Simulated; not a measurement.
## Electronic structure of H₅NSi···H₂O in real space

The calculation's input:

```
crystal:
  periodic: [false, false, false]
  atoms:
    - { symbol: Si, position_ang: [0.138682, -0.068031, -0.065679] }
    - { symbol: H, position_ang: [-0.002546, 0.047782, 1.398673] }
    - { symbol: H, position_ang: [1.609234, -0.278812, -0.340715] }
    - { symbol: H, position_ang: [-0.296498, 1.158642, -0.793289] }
    - { symbol: "N", position_ang: [-0.865335, -1.442245, -0.573627] }
    - { symbol: H, position_ang: [-0.475586, -2.361201, -0.34181] }
    - { symbol: H, position_ang: [-1.119486, -1.446238, -1.565633] }
    - { symbol: O, position_ang: [-2.510528, 0.170687, 1.058692] }
    - { symbol: H, position_ang: [-2.290134, -0.635747, 0.522112] }
    - { symbol: H, position_ang: [-1.833601, 0.095964, 1.779875] }
basis:
  gaussian: { orbitals: "6-31G*" }
hamiltonian:
  xc: pbe
  dispersion: d4
relax:
  f_tol: 0.03
  max_steps: 50
output:
  orbitals: {}
```

Launched as:

```sh
dft run input.yaml --threads 1 --pin off --max-ram 2048MiB --backend cpu --events-out ev --progress --plain --runs-dir out
```

The fields are those of the run's last geometry, not of the input's.

The calculation used RKS PBE-D4/6-31G*.

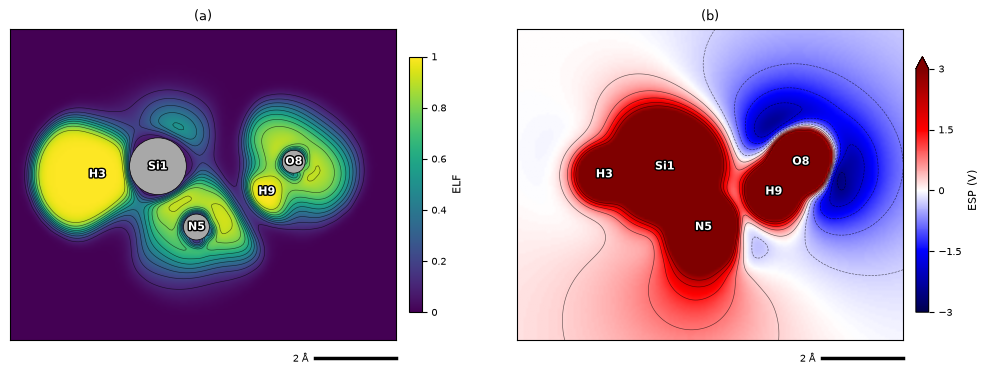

Figure 1. (a) ELF; (b) electrostatic potential on the plane of atoms H3, Si1 and N5. Grey discs cover the atomic cores in the ELF map.

Read the bonding off the picture.

Answer.
- Atoms in the plane: Si, H, N and O.
- N5···H9 (1.94 Å): the ELF dips to about 0.15 between them; a closed-shell contact with the geometry of a hydrogen bond.
- Si–N (1.77 Å): the ELF peaks at about 0.90 between the atoms; a shared but strongly polarised pair.
- O–H (0.99 Å): the ELF climbs to about 1 towards the hydrogen, as it does in any bond to H: a covalent bond by its length.
- Si–H (1.51 Å): the ELF climbs to about 1 towards the hydrogen.
- The ELF also peaks beside O8, away from the bonds: lone-pair regions.
- Outside the dense part of the complex the potential is most negative (−2.5 V) near O8.

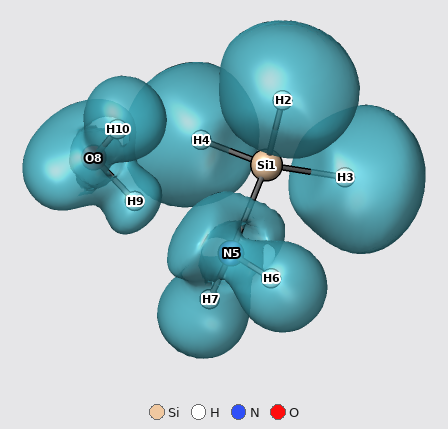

Figure 2. Isosurface of the electron localisation function at 0.75 (cyan), seen at an oblique angle. Core shells and regions of very low density are left out.

Identify the bonds, lone pairs and shells in this picture.

Answer. The surface consists of three regions around hydrogen nuclei, one joined region spread over several atoms (H, N), in which their bonds and any lone pairs are merged and one joined region spread over several atoms (H, O), in which their bonds and any lone pairs are merged.

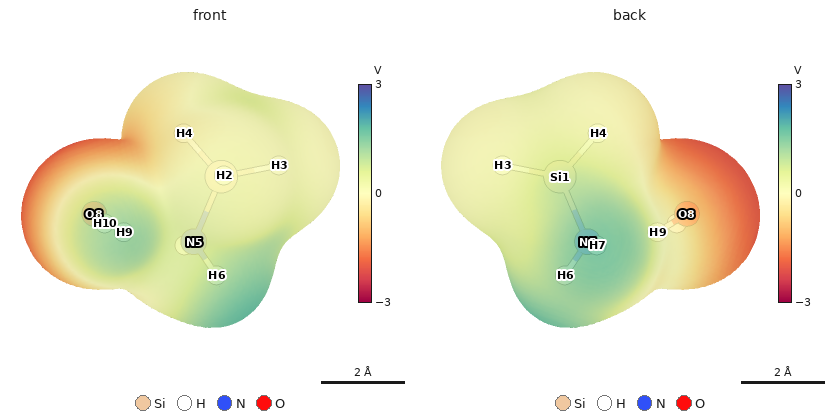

Figure 3. The electrostatic potential painted on the density surface at 0.001 e/bohr³, seen from the front and from behind; the colour scale runs from red (negative) to blue (positive).

Describe the electrostatic potential map.

Answer. The most negative region (about −2.0 V) lies over O8, the most positive (about +1.7 V) over H6. O8 is a likely acceptor of a hydrogen bond.

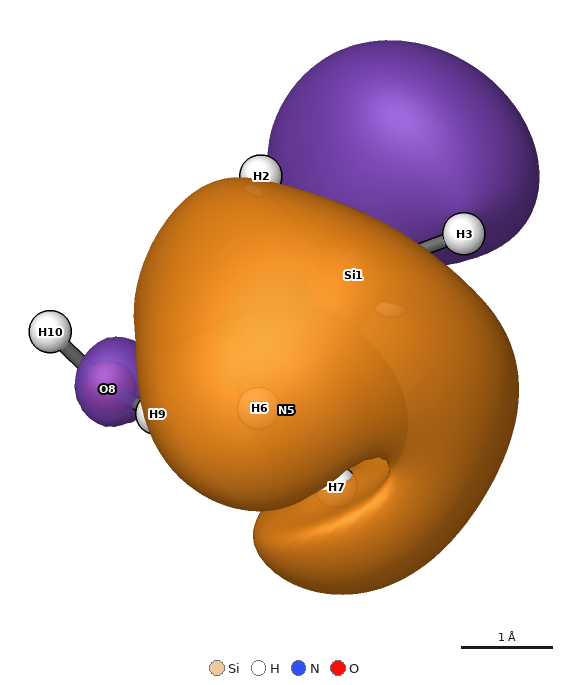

Figure 4. The LUMO at ±0.08 Å⁻³ᐟ² (orange and purple are the two phases), seen at a tilt.

Describe this orbital and give its energy.

Answer. Its weight (Hirshfeld) is mainly on Si1 (about 45 %), N5 (about 15 %), H6 (about 10 %) and H7 (about 10 %). Its energy is −0.40 eV.

The PBE-D4/6-31G* relaxation behind this (10 atoms in its input) took 24 s (wall time) on one thread of Arm Neoverse V1, with a peak memory of 0.13 GiB. The host was shared, so the time is rough. The program was a development build.
